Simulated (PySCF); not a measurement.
## Geometry relaxation, with input and output: Si2H6O

System: Si2H6O.
Method: RKS PBE0-D4/def2-TZVP, density fitting (PySCF 2.14.0).

The geometry is a transition state displaced along its imaginary mode. The reaction was set up to form H2–H4 and to break Si1–H2 and O3–H4 (atoms counted from 1 in the order of the input); sticks are drawn by distance alone.

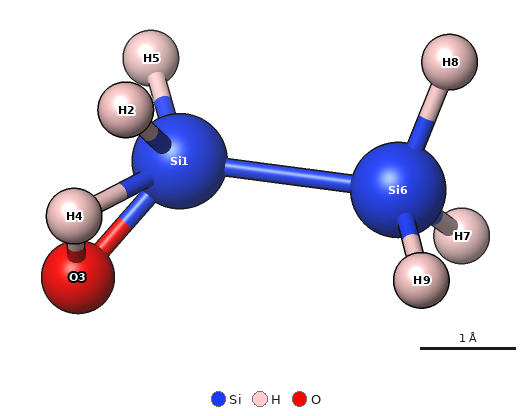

Figure 1. The input geometry (ball-and-stick view, seen at a tilt; atoms are numbered from 1 in the order of the input). Bond lengths as drawn: H–O 1.07 Å, H–Si 1.45 to 1.61 Å, O–Si 1.63 Å and Si–Si 2.34 Å.

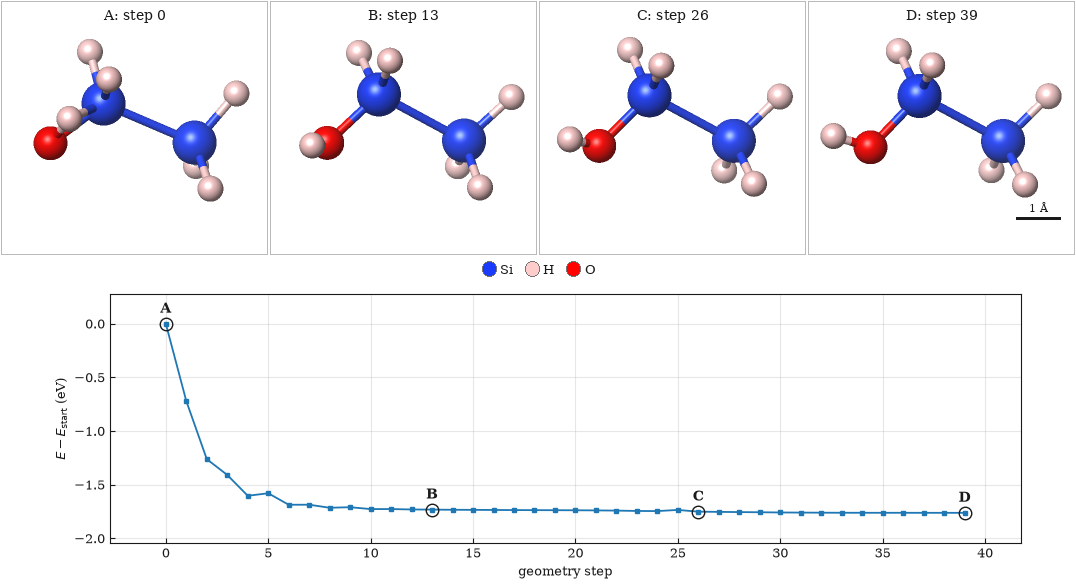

Figure 2. Frames of the relaxation (ball-and-stick view, seen at a tilt) above the curves, on which the letters mark them (the first geometry is step 0 here and step 1 in the log).

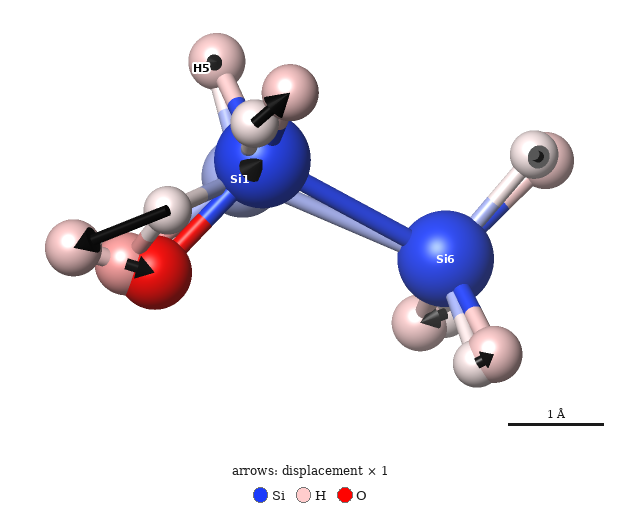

Figure 3. Start (faint) and end (solid) with the displacements as black arrows, at true length (ball-and-stick view, seen at a tilt). The two geometries are laid on each other by the best rigid fit. Over 39 geometry steps the energy falls by 1.761 eV. The largest force component goes from 3.1 to 0.0036 eV/Å. The atom that moves furthest after the best rigid fit is H4 (1.17 Å). By element the largest moves are H 1.17 Å, Si 0.43 Å, O 0.32 Å. Among the contacts that change: Si1–H4 1.612 → 2.264 Å, O3–H4 1.069 → 0.958 Å, Si1–H2 1.591 → 1.493 Å, Si1–H5 1.455 → 1.493 Å. Bonds break: Si1–H4 (1.61 → 2.26 Å). Among the angles that change: Si1–O3–H4 69.8° → 117.7°, H2–Si1–O3 86.2° → 111.2°, O3–Si1–Si6 122.2° → 107.0°. (Atoms are counted from 1 in the order of the input.)

These pictures come from the run below.

Input
```python
import json, numpy as np
from pyscf import gto, scf, dft, mp, cc
EV, BOHR = 27.211386245988, 0.529177210903
mol = gto.M(atom="""
Si -0.824237 -0.423175 -0.102793
H -0.369063 -1.682900 0.756455
O -0.921769 -1.454329 -1.362972
H -0.562992 -1.965300 -0.494902
H -2.050594 -0.005342 0.558892
Si 0.912705 1.138118 0.103498
H 0.605070 2.386551 -0.638184
H 1.013662 1.446473 1.559888
H 2.197117 0.560005 -0.379883
""", basis="def2-tzvp", charge=0, spin=0, max_memory=7225, verbose=0)
def mean_field(mol, dm=None):
    mf = dft.RKS(mol, xc="pbe0").density_fit()
    mf.conv_tol = 1e-9; mf.grids.level = 4
    mf.kernel(dm0=dm)
    if not mf.converged: mf = mf.newton().run(mf.mo_coeff, mf.mo_occ)
    assert mf.converged
    return mf
def d4(mol):
    from pyscf.dispersion.dftd4 import DFTD4Dispersion
    real = gto.M(atom=[(mol.atom_pure_symbol(i), mol.atom_coord(i)) for i in range(9)], unit='B', charge=mol.charge, spin=None, basis='def2-svp', verbose=0)
    r = DFTD4Dispersion(real, xc="pbe0", atm=True).get_dispersion(grad=True); return r["energy"], r["gradient"]
def energy_and_gradient(mol, dm=None):
    mf = mean_field(mol, dm); e, g = d4(mol)
    return mf, (mf.e_tot + e) * EV, (mf.nuc_grad_method().kernel()[:9] + g) * EV / BOHR
out = {}
# rational-function steps on a BFGS-updated Hessian; the first Hessian (eV/A^2) comes from GFN2-xTB
H = np.load("h0.npy"); x = mol.atom_coords(unit="A").ravel(); dm = old = None; trust = 0.2; steps = []
for it in range(90):
    mol.set_geom_(x.reshape(-1, 3), unit="A"); mf, e, g = energy_and_gradient(mol, dm); g = g.ravel(); dm = mf.make_rdm1()
    print(f"relax step {it + 1}: E = {e:.6f} eV, largest force component {abs(g).max():.4f} eV/A", flush=True); steps.append([e, x.reshape(-1, 3).tolist(), (-g).reshape(-1, 3).tolist()])
    if abs(g).max() < 0.008: out['converged'] = True; break
    if old is not None:
        s, z = x - old[0], g - old[1]
        if s @ z > 1e-8: H = H + np.outer(z, z) / (s @ z) - np.outer(H @ s, H @ s) / (s @ H @ s)
        trust = max(0.03, trust / 2) if e > old[2] + 1e-4 else min(0.35, trust * 1.3)
    w, V = np.linalg.eigh(H); w = np.maximum(abs(w), 0.08); f = V.T @ g; M = np.diag(np.append(w, 0.0)); M[-1, :-1] = M[:-1, -1] = f
    dx = V @ (-f / (w - np.linalg.eigvalsh(M)[0])); big = np.linalg.norm(dx.reshape(-1, 3), axis=1).max(); dx *= min(1, trust / big)
    old = (x, g, e); x = x + dx
out.update(energy=e, forces=steps[-1][2], positions=steps[-1][1], steps=steps)
out['s2'] = mf.spin_square()[0]; out['nelec'] = mol.nelec
print(f"Total energy {out['energy']:.6f} eV, <S^2> {out['s2']:.4f}")
json.dump(out, open("out.json", "w"), default=float)
```

Launch command:
```bash
OMP_NUM_THREADS=4 python run.py
```

The program's output
```
relax step 1: E = -17891.684431 eV, largest force component 3.1473 eV/A
relax step 2: E = -17892.404914 eV, largest force component 3.0866 eV/A
relax step 3: E = -17892.945674 eV, largest force component 1.9080 eV/A
relax step 4: E = -17893.093168 eV, largest force component 1.5200 eV/A
relax step 5: E = -17893.286932 eV, largest force component 2.2579 eV/A
relax step 6: E = -17893.263593 eV, largest force component 1.7313 eV/A
relax step 7: E = -17893.370617 eV, largest force component 0.4227 eV/A
relax step 8: E = -17893.370237 eV, largest force component 1.2071 eV/A
relax step 9: E = -17893.398648 eV, largest force component 0.4767 eV/A
relax step 10: E = -17893.393445 eV, largest force component 0.5365 eV/A
relax step 11: E = -17893.410881 eV, largest force component 0.1173 eV/A
relax step 12: E = -17893.410615 eV, largest force component 0.3761 eV/A
relax step 13: E = -17893.414565 eV, largest force component 0.2016 eV/A
relax step 14: E = -17893.415782 eV, largest force component 0.1099 eV/A
relax step 15: E = -17893.417445 eV, largest force component 0.0478 eV/A
relax step 16: E = -17893.418278 eV, largest force component 0.0394 eV/A
relax step 17: E = -17893.419202 eV, largest force component 0.0508 eV/A
relax step 18: E = -17893.420175 eV, largest force component 0.0619 eV/A
relax step 19: E = -17893.420823 eV, largest force component 0.0494 eV/A
relax step 20: E = -17893.421351 eV, largest force component 0.0347 eV/A
relax step 21: E = -17893.422008 eV, largest force component 0.1045 eV/A
relax step 22: E = -17893.423136 eV, largest force component 0.1679 eV/A
relax step 23: E = -17893.425072 eV, largest force component 0.2972 eV/A
relax step 24: E = -17893.428385 eV, largest force component 0.1955 eV/A
relax step 25: E = -17893.429534 eV, largest force component 0.4957 eV/A
relax step 26: E = -17893.418818 eV, largest force component 0.8936 eV/A
relax step 27: E = -17893.435090 eV, largest force component 0.0709 eV/A
relax step 28: E = -17893.436983 eV, largest force component 0.3281 eV/A
relax step 29: E = -17893.438887 eV, largest force component 0.2077 eV/A
relax step 30: E = -17893.440504 eV, largest force component 0.1107 eV/A
relax step 31: E = -17893.442533 eV, largest force component 0.1792 eV/A
relax step 32: E = -17893.443605 eV, largest force component 0.1089 eV/A
relax step 33: E = -17893.444517 eV, largest force component 0.1002 eV/A
relax step 34: E = -17893.445215 eV, largest force component 0.0283 eV/A
relax step 35: E = -17893.445374 eV, largest force component 0.1540 eV/A
relax step 36: E = -17893.445575 eV, largest force component 0.0412 eV/A
relax step 37: E = -17893.445499 eV, largest force component 0.0552 eV/A
relax step 38: E = -17893.445807 eV, largest force component 0.0213 eV/A
relax step 39: E = -17893.445828 eV, largest force component 0.0105 eV/A
relax step 40: E = -17893.445843 eV, largest force component 0.0036 eV/A
Total energy -17893.445843 eV, <S^2> 0.0000
```

Trajectory as extended XYZ (Å, eV, eV/Å), 11 of the 40 frames kept, from step=1 to step=40
```
9
Properties=species:S:1:pos:R:3:forces:R:3 step=1 energy=-17891.68443
Si   -0.8242   -0.4232   -0.1028    0.7400   0.3540   1.4184
H    -0.3691   -1.6829    0.7565    0.0765   1.1097   0.8239
O    -0.9218   -1.4543   -1.3630    0.5273  -0.6499   1.0263
H    -0.5630   -1.9653   -0.4949   -0.5966  -1.3054  -3.1473
H    -2.0506   -0.0053    0.5589   -0.6266   0.3863   0.0256
Si    0.9127    1.1381    0.1035   -0.0953   0.0268  -0.0775
H     0.6051    2.3866   -0.6382    0.0548   0.0680  -0.0197
H     1.0137    1.4465    1.5599   -0.0024  -0.0128  -0.0692
H     2.1971    0.5600   -0.3799   -0.0772   0.0231   0.0194
9
Properties=species:S:1:pos:R:3:forces:R:3 step=5 energy=-17893.28693
Si   -0.7635   -0.5165    0.1182    0.3902  -0.5369   0.3107
H    -0.3526   -1.4621    1.2467   -0.1553   0.3407  -0.3709
O    -0.8928   -1.4330   -1.2757    0.6903  -1.9847   0.9201
H    -0.6234   -2.3897   -1.0691   -0.6802   2.2579  -0.6680
H    -2.0627    0.0756    0.5081   -0.1694   0.0321  -0.0943
Si    0.8877    1.1610    0.0825    0.0049   0.0032   0.1152
H     0.5415    2.3639   -0.7249   -0.0073  -0.0746  -0.0210
H     1.0830    1.6006    1.5032   -0.0705  -0.0471  -0.1447
H     2.1832    0.6022   -0.3897   -0.0029   0.0102  -0.0473
9
Properties=species:S:1:pos:R:3:forces:R:3 step=9 energy=-17893.39865
Si   -0.7477   -0.5251    0.1882    0.2346  -0.2180  -0.0903
H    -0.3716   -1.3632    1.3648   -0.0676   0.0066   0.0578
O    -0.7876   -1.5035   -1.1538    0.1282  -0.3848   0.2161
H    -0.5441   -2.4233   -0.9761   -0.1437   0.4767  -0.1810
H    -2.0865    0.0568    0.4202   -0.1589   0.0584   0.0312
Si    0.8640    1.1640    0.0351    0.0004  -0.0351   0.0380
H     0.4720    2.2654   -0.8740   -0.0243   0.0708  -0.0939
H     1.0386    1.7235    1.4012   -0.0023   0.0543   0.0582
H     2.1711    0.6107   -0.4027    0.0341  -0.0291  -0.0352
9
Properties=species:S:1:pos:R:3:forces:R:3 step=13 energy=-17893.41456
Si   -0.7357   -0.5364    0.2349    0.1067  -0.1038  -0.0287
H    -0.4093   -1.3593    1.4369   -0.0219  -0.0081   0.0112
O    -0.7496   -1.4995   -1.1132    0.0388  -0.1525   0.0563
H    -0.5204   -2.4244   -0.9887   -0.0546   0.2016  -0.0323
H    -2.0824    0.0538    0.4284   -0.0857   0.0288   0.0166
Si    0.8648    1.1592    0.0307    0.0207   0.1194   0.0399
H     0.4673    2.1682   -0.9931    0.0316  -0.0520   0.0292
H     1.0106    1.8586    1.3454   -0.0172  -0.0498  -0.0970
H     2.1853    0.5815   -0.3458   -0.0181   0.0161   0.0059
9
Properties=species:S:1:pos:R:3:forces:R:3 step=17 energy=-17893.41920
Si   -0.7249   -0.5508    0.2459    0.0434  -0.0356   0.0161
H    -0.4149   -1.4072    1.4289    0.0005  -0.0037  -0.0009
O    -0.7260   -1.4675   -1.1317    0.0106  -0.0218  -0.0112
H    -0.5281   -2.3999   -1.0421   -0.0147   0.0261   0.0023
H    -2.0774    0.0303    0.4484   -0.0437   0.0218   0.0096
Si    0.8669    1.1577    0.0653    0.0137   0.0508  -0.0208
H     0.5160    2.0853   -1.0477    0.0248  -0.0261   0.0377
H     0.9258    1.9397    1.3348   -0.0126  -0.0284  -0.0417
H     2.2148    0.5808   -0.2000   -0.0219   0.0164   0.0087
9
Properties=species:S:1:pos:R:3:forces:R:3 step=21 energy=-17893.42201
Si   -0.7022   -0.5689    0.2280   -0.0766   0.0078  -0.0060
H    -0.3742   -1.4594    1.3809    0.0061   0.0024  -0.0058
O    -0.7081   -1.4411   -1.1794    0.0563  -0.1045   0.0308
H    -0.6010   -2.3912   -1.1032   -0.0353   0.1018  -0.0186
H    -2.0614   -0.0027    0.4711    0.0446  -0.0140   0.0004
Si    0.8653    1.1638    0.0820   -0.0057   0.0041   0.0009
H     0.5900    2.0325   -1.0937   -0.0021   0.0011  -0.0006
H     0.7908    1.9959    1.3154    0.0064  -0.0019  -0.0027
H     2.2430    0.6156   -0.0413    0.0063   0.0026   0.0008
9
Properties=species:S:1:pos:R:3:forces:R:3 step=24 energy=-17893.42838
Si   -0.6587   -0.6001    0.2357    0.0758  -0.0897   0.0364
H    -0.2731   -1.4077    1.4342   -0.0145   0.0238  -0.0278
O    -0.5489   -1.5279   -1.1308    0.0148  -0.1562   0.0366
H    -0.6243   -2.4801   -1.0241   -0.0267   0.1955  -0.0234
H    -2.0526   -0.1306    0.4619   -0.0431   0.0153  -0.0188
Si    0.8066    1.2111    0.0323   -0.0775   0.1035   0.0397
H     0.5235    2.0465   -1.1627   -0.0313  -0.0201  -0.0546
H     0.6711    2.0799    1.2340   -0.0148  -0.0149   0.0306
H     2.2071    0.7360   -0.0390    0.1174  -0.0570  -0.0188
9
Properties=species:S:1:pos:R:3:forces:R:3 step=28 energy=-17893.43698
Si   -0.6182   -0.6184    0.2718    0.0339  -0.0290  -0.0051
H    -0.2430   -1.3531    1.5168   -0.0052   0.0077  -0.0010
O    -0.4152   -1.5889   -1.0538   -0.0499  -0.3208   0.0697
H    -0.6279   -2.5237   -0.9487    0.0412   0.3281  -0.0574
H    -2.0411   -0.2021    0.4293   -0.0114   0.0059  -0.0038
Si    0.7716    1.2415   -0.0071   -0.0397   0.0961   0.0364
H     0.4383    1.9894   -1.2508    0.0005  -0.0265   0.0211
H     0.5973    2.1626    1.1566    0.0132  -0.0634  -0.0631
H     2.1937    0.8133   -0.0698    0.0181   0.0019   0.0031
9
Properties=species:S:1:pos:R:3:forces:R:3 step=32 energy=-17893.44361
Si   -0.5569   -0.6467    0.3124    0.0051  -0.0117  -0.0057
H    -0.1658   -1.2974    1.5993   -0.0077   0.0218  -0.0119
O    -0.2755   -1.6619   -0.9644   -0.0359  -0.0941   0.0425
H    -0.5991   -2.5630   -0.8890    0.0239   0.1089  -0.0257
H    -2.0068   -0.3041    0.4268    0.0321  -0.0079   0.0006
Si    0.7177    1.2802   -0.0609    0.0266  -0.0124   0.0469
H     0.3043    1.9470   -1.3226   -0.0054   0.0133  -0.0241
H     0.5089    2.2312    1.0693    0.0122  -0.0359  -0.0335
H     2.1663    0.9408   -0.1455   -0.0509   0.0192   0.0117
9
Properties=species:S:1:pos:R:3:forces:R:3 step=36 energy=-17893.44558
Si   -0.5165   -0.6572    0.3426    0.0051   0.0412   0.0103
H    -0.0911   -1.2468    1.6467   -0.0040   0.0066  -0.0033
O    -0.2132   -1.6961   -0.9067    0.0196   0.0025  -0.0216
H    -0.5973   -2.5726   -0.8633   -0.0126  -0.0089   0.0039
H    -1.9760   -0.3643    0.4599    0.0094  -0.0031   0.0040
Si    0.6803    1.3071   -0.0973   -0.0222  -0.0201   0.0169
H     0.2358    1.9244   -1.3759    0.0067  -0.0071   0.0083
H     0.4396    2.2773    1.0080    0.0023  -0.0172  -0.0148
H     2.1388    1.0251   -0.1741   -0.0044   0.0073  -0.0037
9
Properties=species:S:1:pos:R:3:forces:R:3 step=40 energy=-17893.44584
Si   -0.5078   -0.6535    0.3468    0.0013   0.0026  -0.0002
H    -0.0792   -1.2289    1.6559    0.0001  -0.0008   0.0004
O    -0.1960   -1.6986   -0.8963   -0.0003  -0.0034  -0.0004
H    -0.5999   -2.5668   -0.8596    0.0000   0.0036  -0.0002
H    -1.9693   -0.3727    0.4628   -0.0004   0.0000  -0.0002
Si    0.6706    1.3150   -0.1035    0.0008  -0.0029   0.0019
H     0.2210    1.9216   -1.3846   -0.0007   0.0000  -0.0017
H     0.4193    2.2858    0.9973   -0.0001   0.0007   0.0005
H     2.1320    1.0499   -0.1799   -0.0008   0.0011  -0.0002
```

Key numbers

```csv
quantity,value
outcome,converged
total energy,−17893.4458 eV
largest force (length of the vector) at the end,0.004 eV/Å
hardware,"4 threads of Intel Xeon, 31 GiB of memory available, shared host"
wall time,3.2 min (CPU time 11 min)
peak memory,1.3 GiB
```
